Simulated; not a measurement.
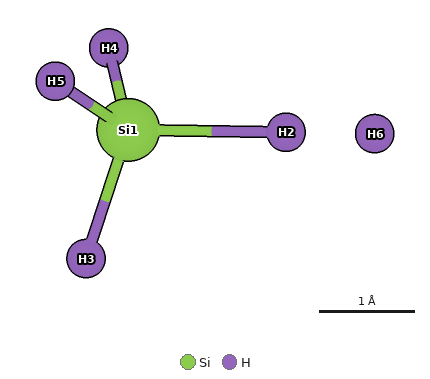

*The starting structure (ball-and-stick view, seen at a tilt; atoms are numbered from 1 in the order of the input).*

Bond lengths as drawn: H–Si 1.46 to 1.71 Å.

# SiH$_{5}$: geometry relaxation

The run: geometry relaxation of SiH$_{5}$, multiplicity 2. Method and program: UKS BHLYP-D4/def2-SVP.

The input holds or restrains some coordinates. It belongs to a series of runs on one base structure; here: pulled along the bonds that form and break, towards end B. Figures and captions count atoms from 1; the log counts them from 0 in places.

What the program printed:
```
The last accepted step is kept in [file] (removed where the run ends without a failure and the disk answers)
Engine: dft, x86_64-unknown-linux-gnu
Functional definition: BHLYP
  parameter a = 0.5
  exchange = (1 - a)*b88_x + a*exact_x
  correlation = lyp_c
446 factors; integrals over basis functions are off by at most 5.8e-4 eV
mean field evaluation 1: about -7952.9953 eV, gradient 4.3e0 eV
mean field evaluation 2: about -7953.1950 eV, gradient 1.3e0 eV
mean field evaluation 4: about -7953.2240 eV, gradient 1.9e-1 eV
mean field evaluation 8: about -7953.2275 eV, gradient 1.3e-2 eV
mean field evaluation 16: about -7953.2275 eV, gradient 1.7e-5 eV
mean field -7953.22754838 eV, -292.2757215117 hartree, gradient 1.7e-5 eV, S^2 0.761789; 0 other end points of the search recorded, 0 dependent functions left out
the calculation of the forces begins
reference -7953.22770231 eV, -292.2757271686 hartree; 10, 9 occupied and 33, 34 virtual orbitals, 446 factors
relax step   1: F+E_penalty+E_count = -7953.29848276 eV  Δ(F+E_penalty+E_count) = +0.000e0 eV  max|allowed force component| = 7.721e-1 eV/Å  E_restraint = 14.88750000 eV  max|allowed force component, restraints' pulls added| = 3.827e1 eV/Å  Δτ_max = 0.0000 Å  (24 SCF iters, accepted)
  distance H 1 - H 5 = 0.9600 Å
  distance Si 0 - H 1 = 1.7100 Å
these checks for a lower state are left out or cut short: starts, cluster_reference, orbital_swaps, neighbouring_geometries, increment
446 factors; integrals over basis functions are off by at most 5.4e-4 eV
mean field -7953.38558481 eV, -292.2815292436 hartree, gradient 2.1e-5 eV, S^2 0.755695; 0 other end points of the search recorded, 0 dependent functions left out
the calculation of the forces begins
reference -7953.38572492 eV, -292.2815343922 hartree; 10, 9 occupied and 33, 34 virtual orbitals, 446 factors
relax step   2: F+E_penalty+E_count = -7953.45507578 eV  Δ(F+E_penalty+E_count) = -1.566e-1 eV  max|allowed force component| = 1.310e0 eV/Å  E_restraint = 5.47007997 eV  max|allowed force component, restraints' pulls added| = 2.018e1 eV/Å  Δτ_max = 0.1949 Å  (26 SCF iters, accepted)
  distance H 1 - H 5 = 0.7531 Å
  distance Si 0 - H 1 = 2.0633 Å
these checks for a lower state are left out or cut short: starts, cluster_reference, orbital_swaps, neighbouring_geometries, increment
446 factors; integrals over basis functions are off by at most 5.0e-4 eV
mean field -7953.18800945 eV, -292.2742684829 hartree, gradient 1.4e-5 eV, S^2 0.755018; 0 other end points of the search recorded, 0 dependent functions left out
the calculation of the forces begins
reference -7953.18814683 eV, -292.2742735315 hartree; 10, 9 occupied and 33, 34 virtual orbitals, 446 factors
relax step   3: F+E_penalty+E_count = -7953.25543669 eV  Δ(F+E_penalty+E_count) = +1.996e-1 eV  max|allowed force component| = 5.601e0 eV/Å  E_restraint = 0.76409202 eV  max|allowed force component, restraints' pulls added| = 6.295e0 eV/Å  Δτ_max = 0.1951 Å  (26 SCF iters, accepted)
  distance H 1 - H 5 = 0.6526 Å
  distance Si 0 - H 1 = 2.4344 Å
these checks for a lower state are left out or cut short: starts, cluster_reference, orbital_swaps, neighbouring_geometries, increment
446 factors; integrals over basis functions are off by at most 5.5e-4 eV
mean field evaluation 32: about -7953.4829 eV, gradient 2.5e0 eV
mean field -7953.52671828 eV, -292.2867158029 hartree, gradient 5.7e-5 eV, S^2 0.755455; 0 other end points of the search recorded, 0 dependent functions left out
the calculation of the forces begins
reference -7953.52686085 eV, -292.2867210422 hartree; 10, 9 occupied and 33, 34 virtual orbitals, 446 factors
relax step   4: F+E_penalty+E_count = -7953.59129465 eV  Δ(F+E_penalty+E_count) = -3.359e-1 eV  max|allowed force component| = 1.306e0 eV/Å  E_restraint = 0.06876645 eV  max|allowed force component, restraints' pulls added| = 1.178e0 eV/Å  Δτ_max = 0.1902 Å  (23 SCF iters, accepted)
  distance H 1 - H 5 = 0.7272 Å
  distance Si 0 - H 1 = 2.6518 Å
these checks for a lower state are left out or cut short: starts, cluster_reference, orbital_swaps, neighbouring_geometries, increment
446 factors; integrals over basis functions are off by at most 7.2e-4 eV
mean field -7953.71447468 eV, -292.2936157231 hartree, gradient 1.7e-5 eV, S^2 0.752292; 0 other end points of the search recorded, 0 dependent functions left out
the calculation of the forces begins
reference -7953.71462073 eV, -292.2936210905 hartree; 10, 9 occupied and 33, 34 virtual orbitals, 446 factors
relax step   5: F+E_penalty+E_count = -7953.77808648 eV  Δ(F+E_penalty+E_count) = -1.868e-1 eV  max|allowed force component| = 1.450e0 eV/Å  E_restraint = 0.06091378 eV  max|allowed force component, restraints' pulls added| = 8.027e-1 eV/Å  Δτ_max = 0.1626 Å  (27 SCF iters, accepted)
  distance H 1 - H 5 = 0.7236 Å
  distance Si 0 - H 1 = 2.6559 Å
these checks for a lower state are left out or cut short: starts, cluster_reference, orbital_swaps, neighbouring_geometries, increment
446 factors; integrals over basis functions are off by at most 6.4e-4 eV
mean field -7953.71307706 eV, -292.2935643614 hartree, gradient 1.8e-5 eV, S^2 0.752084; 0 other end points of the search recorded, 0 dependent functions left out
the calculation of the forces begins
reference -7953.71322319 eV, -292.2935697316 hartree; 10, 9 occupied and 33, 34 virtual orbitals, 446 factors
relax step   6: F+E_penalty+E_count = -7953.77644024 eV  Δ(F+E_penalty+E_count) = +1.646e-3 eV  max|allowed force component| = 1.667e0 eV/Å  E_restraint = 0.05216075 eV  max|allowed force component, restraints' pulls added| = 1.775e-1 eV/Å  Δτ_max = 0.0541 Å  (23 SCF iters, accepted)
  distance H 1 - H 5 = 0.7184 Å
  distance Si 0 - H 1 = 2.6680 Å
these checks for a lower state are left out or cut short: starts, cluster_reference, orbital_swaps, neighbouring_geometries, increment
446 factors; integrals over basis functions are off by at most 6.7e-4 eV
mean field -7953.72061608 eV, -292.2938414156 hartree, gradient 1.4e-5 eV, S^2 0.752236; 0 other end points of the search recorded, 0 dependent functions left out
the calculation of the forces begins
reference -7953.72076166 eV, -292.2938467656 hartree; 10, 9 occupied and 33, 34 virtual orbitals, 446 factors
relax step   7: F+E_penalty+E_count = -7953.78410057 eV  Δ(F+E_penalty+E_count) = -7.660e-3 eV  max|allowed force component| = 1.725e0 eV/Å  E_restraint = 0.05012516 eV  max|allowed force component, restraints' pulls added| = 2.946e-2 eV/Å  Δτ_max = 0.0308 Å  (24 SCF iters, accepted)
  distance H 1 - H 5 = 0.7173 Å
  distance Si 0 - H 1 = 2.6673 Å
446 factors; integrals over basis functions are off by at most 6.7e-4 eV
mean field evaluation 64: about -7953.7206 eV, gradient 2.3e-2 eV
```

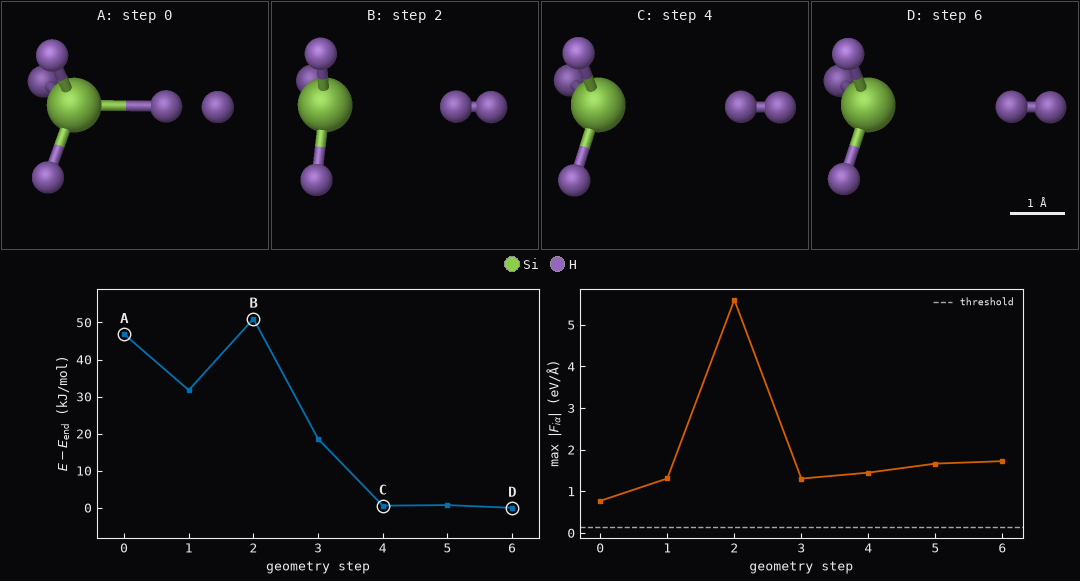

*Frames of the restrained relaxation (ball-and-stick view, seen at a tilt) above the curves, on which the letters mark them (the first geometry is step 0 here and step 1 in the log).*

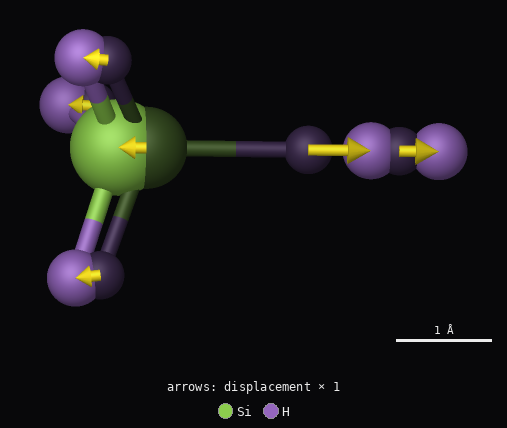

*Start (faint) and end (solid) with the displacements as yellow arrows, at true length (ball-and-stick view, seen at a tilt). The two geometries are laid on each other by the best rigid fit.*

After 6 geometry steps the energy has fallen by 46.9 kJ/mol. Largest force component: 0.77 eV/Å at the start, 1.7 eV/Å at the end. H2 moves most after the best rigid fit: 0.66 Å. By element the largest moves are H 0.66 Å, Si 0.30 Å. Among the contacts that change: Si1–H2 1.710 → 2.667 Å, H2–H6 0.960 → 0.717 Å, Si1–H3 1.460 → 1.481 Å. New bonds form: H2–H6 (0.96 → 0.72 Å). (Atoms are counted from 1 in the order of the input.)

```
mean field -7953.72061608 eV, -292.2938414156 hartree, gradient 1.4e-5 eV, S^2 0.752236; 1 other end points of the search recorded, 0 dependent functions left out
the calculation of the forces begins
reference -7953.72076166 eV, -292.2938467656 hartree; 10, 9 occupied and 33, 34 virtual orbitals, 446 factors
Total energy: -7953.78424615 eV, -292.2961797774 hartree
Atom 0 at     0.000534    -0.000000    -0.296447 Å, force     0.000062    -0.000000    -0.189187 eV/Å
Atom 1 at    -0.000108    -0.000000     2.370841 Å, force     0.000428    -0.000000    -1.506713 eV/Å
Atom 2 at     1.410758    -0.000000    -0.747398 Å, force     0.026344    -0.000000    -0.009883 eV/Å
Atom 3 at    -0.704746     1.221379    -0.746891 Å, force    -0.013177     0.022823    -0.009854 eV/Å
Atom 4 at    -0.704746    -1.221379    -0.746891 Å, force    -0.013177    -0.022823    -0.009854 eV/Å
Atom 5 at    -0.000291     0.000000     3.088187 Å, force    -0.000480     0.000000     1.725492 eV/Å
Dipole moment:     0.000011    -0.000000     0.016553 e Å
```

Trajectory as extended XYZ (Å, eV, eV/Å), 7 frames, from step=1 to step=7:
```
6
Properties=species:S:1:pos:R:3:forces:R:3 step=1 energy=-7953.29848
Si    0.0000    0.0000    0.0000    0.0213   0.0000  -0.2517
H     0.0000    0.0000    1.7100   -0.0001   0.0000   0.7721
H     1.3768    0.0000   -0.4862    0.4482   0.0000  -0.0720
H    -0.6877    1.1914   -0.4862   -0.2347   0.4067  -0.0794
H    -0.6877   -1.1914   -0.4862   -0.2347  -0.4067  -0.0794
H     0.0000    0.0000    2.6700    0.0000   0.0000  -0.2895
6
Properties=species:S:1:pos:R:3:forces:R:3 step=2 energy=-7953.45508
Si    0.0002    0.0000   -0.1585    0.0150   0.0000   0.4124
H     0.0000    0.0000    1.9049    0.0000   0.0000  -0.5090
H     1.3920    0.0000   -0.4943    0.9068   0.0000  -0.4018
H    -0.6954    1.2047   -0.4943   -0.4609   0.7989  -0.4056
H    -0.6954   -1.2047   -0.4943   -0.4609  -0.7989  -0.4056
H     0.0000    0.0000    2.6580   -0.0001   0.0000   1.3096
6
Properties=species:S:1:pos:R:3:forces:R:3 step=3 energy=-7953.25544
Si    0.0004    0.0000   -0.3535    0.0034   0.0000   0.4720
H    -0.0001    0.0000    2.0809   -0.0005   0.0000  -5.1389
H     1.4234    0.0000   -0.5131    0.7870   0.0000  -0.3111
H    -0.7112    1.2321   -0.5132   -0.3952   0.6857  -0.3115
H    -0.7112   -1.2321   -0.5132   -0.3952  -0.6857  -0.3115
H     0.0000    0.0000    2.7335    0.0005   0.0000   5.6009
6
Properties=species:S:1:pos:R:3:forces:R:3 step=4 energy=-7953.59130
Si    0.0004    0.0000   -0.4553   -0.0003   0.0000   0.4347
H    -0.0002    0.0000    2.1965   -0.0003   0.0000  -1.0842
H     1.4608    0.0000   -0.5812    0.0324   0.0000  -0.2189
H    -0.7298    1.2646   -0.5811   -0.0161   0.0285  -0.2189
H    -0.7298   -1.2646   -0.5811   -0.0161  -0.0285  -0.2189
H     0.0000    0.0000    2.9237    0.0003   0.0000   1.3062
6
Properties=species:S:1:pos:R:3:forces:R:3 step=5 energy=-7953.77809
Si    0.0004    0.0000   -0.2968    0.0010   0.0000  -0.4313
H    -0.0001    0.0000    2.3591    0.0001   0.0000  -1.2287
H     1.4363    0.0000   -0.7413   -0.3857   0.0000   0.0703
H    -0.7175    1.2435   -0.7411    0.1924  -0.3335   0.0700
H    -0.7175   -1.2435   -0.7411    0.1924   0.3335   0.0700
H    -0.0001    0.0000    3.0827   -0.0001   0.0000   1.4498
6
Properties=species:S:1:pos:R:3:forces:R:3 step=6 energy=-7953.77644
Si    0.0005    0.0000   -0.2734    0.0000   0.0000  -0.4170
H    -0.0001    0.0000    2.3945    0.0002   0.0000  -1.4519
H     1.3912    0.0000   -0.7711    0.1665   0.0000   0.0674
H    -0.6950    1.2044   -0.7708   -0.0832   0.1443   0.0675
H    -0.6950   -1.2044   -0.7708   -0.0832  -0.1443   0.0675
H    -0.0002    0.0000    3.1130   -0.0003   0.0000   1.6666
6
Properties=species:S:1:pos:R:3:forces:R:3 step=7 energy=-7953.78410
Si    0.0005    0.0000   -0.2964    0.0001   0.0000  -0.1892
H    -0.0001    0.0000    2.3708    0.0004   0.0000  -1.5067
H     1.4108    0.0000   -0.7474    0.0263   0.0000  -0.0099
H    -0.7047    1.2214   -0.7469   -0.0132   0.0228  -0.0099
H    -0.7047   -1.2214   -0.7469   -0.0132  -0.0228  -0.0099
H    -0.0003    0.0000    3.0882   -0.0005   0.0000   1.7255
```

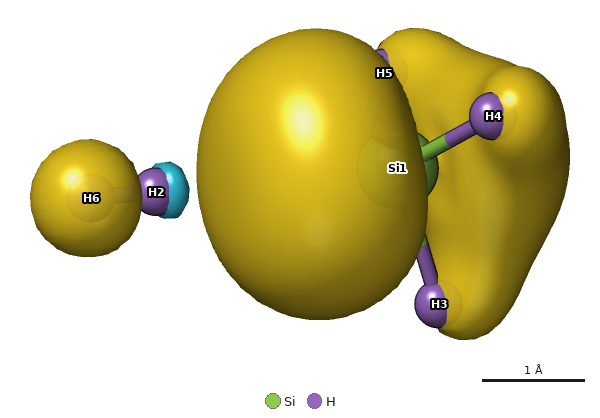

*Isosurfaces of the spin density (α minus β) at +0.015 (yellow) and −0.015 e/Å³ (cyan), seen at a tilt.*

The unpaired spin (1 electron) lies mostly on Si1 (about 0.8), in electrons by Hirshfeld's partition.

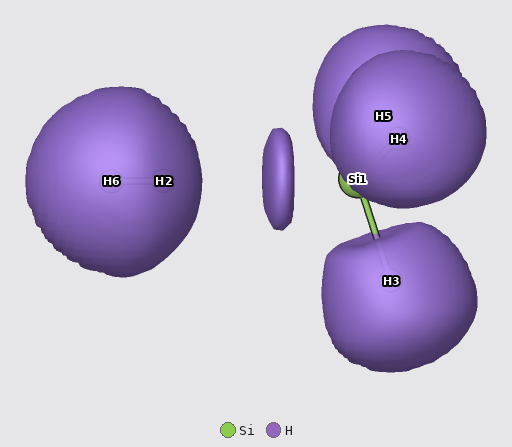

*Isosurface of the electron localisation function at 0.85 (purple), seen face on. Core shells and regions of very low density are left out.*

Along the contacts the grid gives the following. H–H (0.72 Å): the ELF peaks at about 1 between the atoms; a covalent bond by its length.

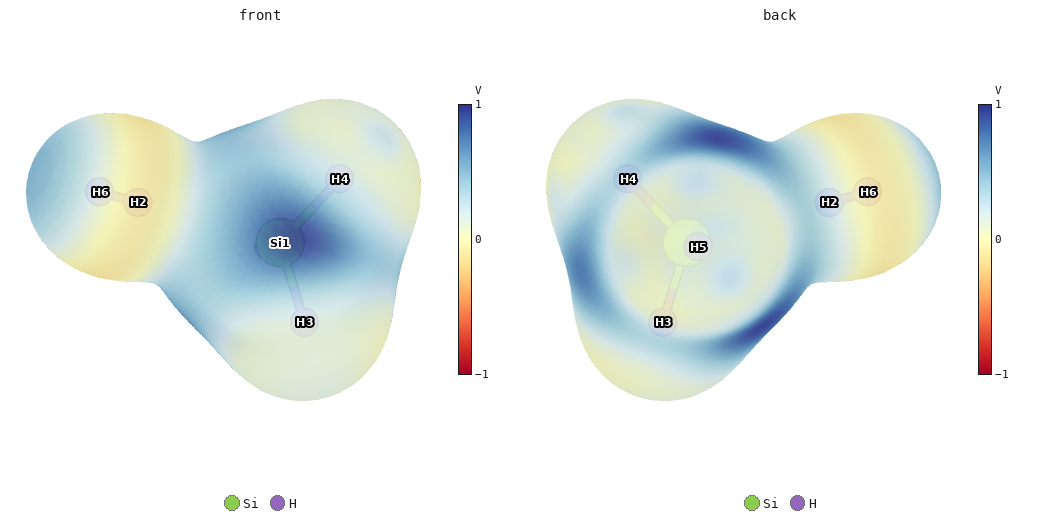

*The molecular electrostatic potential painted on the density surface at 0.002 e/bohr³, seen at a tilt and from behind; red is negative and blue positive.*

A positive charge is drawn to the negative regions and a negative charge to the positive ones.

This output came from the following input.

The input:
```yaml
crystal:
  periodic: [false, false, false]
  atoms:
    - { symbol: Si, position_ang: [0.0, 0.0, 0.0] }
    - { symbol: H, position_ang: [0.0, 0.0, 1.71] }
    - { symbol: H, position_ang: [1.3768, 0.0, -0.4862] }
    - { symbol: H, position_ang: [-0.6877, 1.1914, -0.4862] }
    - { symbol: H, position_ang: [-0.6877, -1.1914, -0.4862] }
    - { symbol: H, position_ang: [0.0, 0.0, 2.67] }
magnetization:
  spin_polarized: true
  initial_magnetization: 1
basis:
  gaussian: { orbitals: def2-SVP }
hamiltonian:
  xc: { name: BHLYP }
  dispersion: d4
relax:
  f_tol: 0.15
  max_steps: 25
  restrain:
    - { distance: [1, 5], at: 0.66, k: 30.0 }
    - { distance: [0, 1], at: 2.66, k: 30.0 }
output:
  orbitals: {}
```

Command:
```bash
dft run input.yaml --threads 1 --pin off --max-ram 2048MiB --backend cpu --events-out ev --progress --plain --runs-dir out
```

Summary:

```json
{"quantity": "outcome", "value": "converged under the restraints of the input"}
{"quantity": "total energy", "value": "−7953.7842 eV"}
{"quantity": "mean-field energy", "value": "−7953.7208 eV"}
{"quantity": "⟨S²⟩", "value": "0.752"}
{"quantity": "largest force (length of the vector) at the end, held atoms and coordinates included", "value": "1.725 eV/Å"}
{"quantity": "hardware", "value": "1 thread of Intel Xeon (Sapphire Rapids), 32 GiB of memory available, shared host"}
{"quantity": "wall time", "value": "6.1 s"}
{"quantity": "peak memory", "value": "0.12 GiB"}
```
